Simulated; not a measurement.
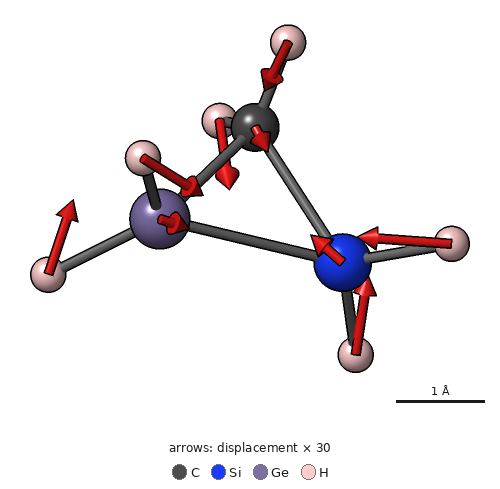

A relaxation of CH6GeSi. The starting structure is drawn; red arrows show the displacements, 30 times their true length. The two geometries are superimposed by the best rigid fit.

A ball-and-stick model, seen at a tilt.

The start comes from PBE-D4/def2-SVP.

Theory: RKS PBE0-D4/def2-TZVP.

Input file:
```yaml
crystal:
  periodic: [false, false, false]
  atoms:
    - {symbol: C, position_ang: [-0.736705, 0.077850, -0.699428]}
    - {symbol: Si, position_ang: [0.900028, 0.890499, -0.148842]}
    - {symbol: Ge, position_ang: [-0.047320, -0.957977, 0.893426]}
    - {symbol: H, position_ang: [-1.665931, 0.650402, -0.524639]}
    - {symbol: H, position_ang: [-0.761616, -0.456316, -1.666175]}
    - {symbol: H, position_ang: [0.811412, 2.262207, 0.451595]}
    - {symbol: H, position_ang: [2.080809, 0.721188, -1.058422]}
    - {symbol: H, position_ang: [0.426254, -2.391507, 0.573492]}
    - {symbol: H, position_ang: [-0.918330, -0.842645, 2.161793]}
basis:
  gaussian: {orbitals: def2-TZVP}
hamiltonian: {xc: pbe0, dispersion: d4}
relax: {f_tol: 0.005, max_steps: 150}
```

Which element moves most?

Hydrogen: up to 0.037 Å, against 0.017 Å for silicon.

What happened in the run?

The energy falls by 3.11 kJ/mol in 6 accepted moves (7 points after the start). Largest force component: 0.52 eV/Å at the start, 0.00086 eV/Å at the end. The line search rejected the trial step at point 6 of the run, counted from 0. The largest move after the best rigid fit is that of H6, 0.037 Å. By element the largest moves are H 0.037 Å, Si 0.017 Å, Ge 0.014 Å, C 0.012 Å. Near-neighbour distances that change, for instance: C1–Si2 1.909 → 1.880 Å, Si2–Ge3 2.324 → 2.297 Å, C1–H4 1.105 → 1.087 Å, Si2–H6 1.500 → 1.482 Å.

The PBE0-D4/def2-TZVP relaxation behind this (9 atoms in its input) took 30 s on 4 threads (processor not recorded). The program was a development build.
